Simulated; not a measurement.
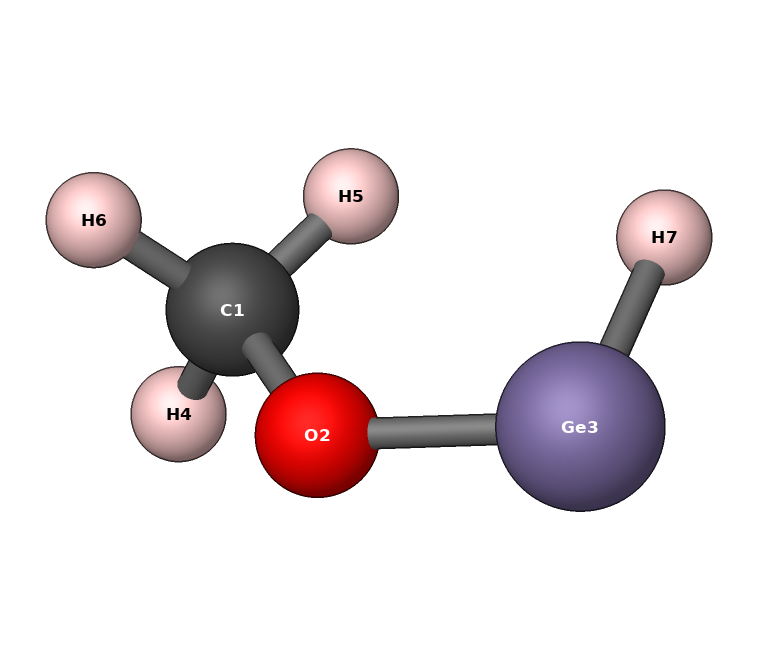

The questions are on Mulliken charges. Computed geometry: PBE0-D4/def2-TZVP optimisation. No frequency run is at hand to confirm it as a minimum. Level of theory: RKS PBE0-D4/def2-TZVP.

List the Mulliken charges.

```tsv
atom	value (e)
C1	−0.17
O2	−0.37
Ge3	0.27
H4	0.12
H5	0.11
H6	0.12
H7	−0.07
```

Mulliken values depend strongly on the basis set and can even reverse the polarity of a bond.

Cost: the PBE0-D4/def2-TZVP relaxation behind this (7 atoms in its input) took 9 s (wall time) on 4 threads (processor not recorded). The program was a development build.
